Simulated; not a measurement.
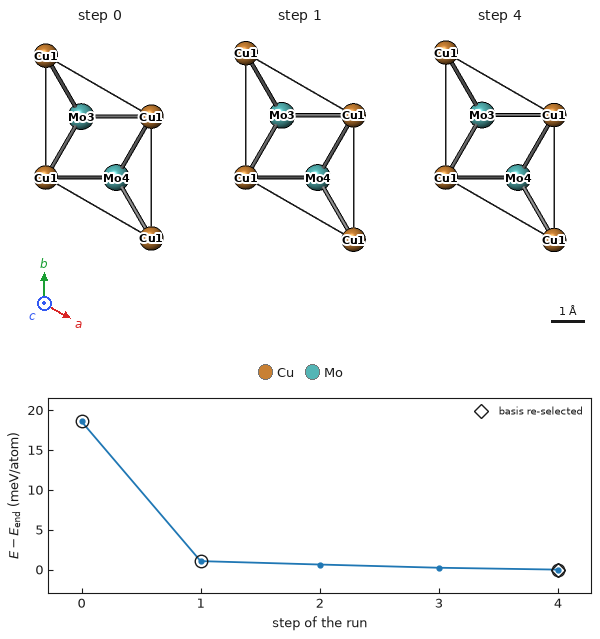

Frames of a relaxation of crystalline CuMo (a generated structure, set up in P6_3/mmc) (coarse preliminary run), marked on the history of the run. A ball-and-stick model of the cell of the calculation, seen along the c axis.

Theory: DFT PBE, scalar-relativistic, plane waves, PAW. Set-up: plane-wave cutoff 420 eV; k-point mesh 6 × 6 × 4; occupations gaussian; smearing width 0.1 eV; no spin polarisation; cell and atoms relaxed; force threshold 0.04 eV/Å; at most 70 steps.

> What happens along the run?

No atom moves by more than 0.005 Å relative to the cell. The drawn cell changes as follows: a = b 3.702 → 3.796 Å (+2.5 %), c 4.980 → 4.940 Å (−0.8 %); the volume changes by +4.3 %. Among the contacts that change: Cu–Mo 2.473 → 2.516 Å, Cu–Cu 2.490 → 2.470 Å. The space group stays P6_3/mmc (No. 194). After 3 accepted moves (4 points after the start) the energy has fallen by 18.6 meV per atom. All forces vanish by symmetry, so only the cell relaxes. Pressure: 8.19 GPa at the start and −0.01 GPa at the end. At 1 point the geometry stayed and the basis and grid were re-selected for the new cell (energy shift of 0.2 meV per atom at most each time). Cost: 12 s on 1 thread of Arm Neoverse V2, with other jobs on the host, peak memory 0.36 GiB. Energy changes below include the shifts from bases selected anew. From step 0 to 1: volume +4.6 %, energy −17.5 meV per atom. From step 1 to 4: volume −0.3 %, energy −1.1 meV per atom.

```
step  E − E(0), meV/atom  pressure, GPa  volume, Å³/atom                      note
   0                0.00           8.19           14.775                          
   1              -17.52          -0.38           15.454                          
   2              -17.95          -0.21           15.436                          
   3              -18.35           0.00           15.413                          
   4              -18.58          -0.01           15.413  same geometry, new basis
```
